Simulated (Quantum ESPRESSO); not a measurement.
# The band structure of antimonene, 1 layer, rectangular cell

Antimonene, 1 layer, rectangular cell, a = 4.119 Å and b = 7.133 Å in the plane. The plot shows bands taken from a PBE calculation by Quantum ESPRESSO. Dots are the computed points. Zero is the top of the valence band.

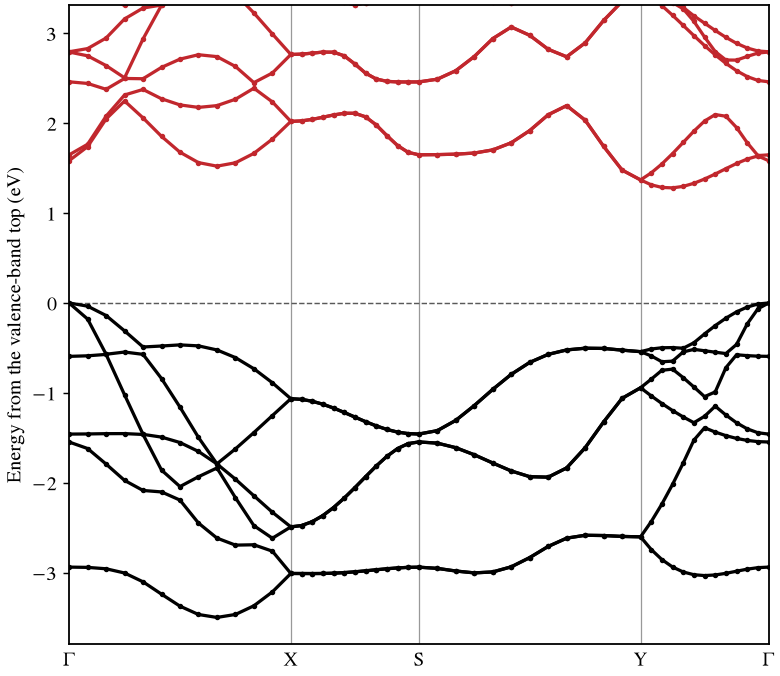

**Where on the path is the highest filled state?** At Γ.

**Where does the lowest empty state lie?** Between Y and Γ (about 25 % of the way from Y).

**Is the gap on this path direct, and how large is it?** Indirect, 1.28 eV; the smallest vertical gap is 1.58 eV.

Gaps from PBE tend to fall short of measured ones, often by a third or more. Spin–orbit coupling is left out.

Measured cost of this study's runs, whether or not they are used above (Quantum ESPRESSO's pw.x, PBE, Sb, 4 atoms, cutoff 40 Ry), all on 4 MPI ranks of Arm Neoverse V1, shared host:

| run | k-mesh | wall time |
| --- | --- | --- |
| SCF | 8×4×1 | 42 s |
| bands at fixed density | – | 52 s |

Each time is that of one step. Some steps read the files of earlier runs, which need not all be listed here.

[This study's Quantum ESPRESSO runs used version 7.5.]
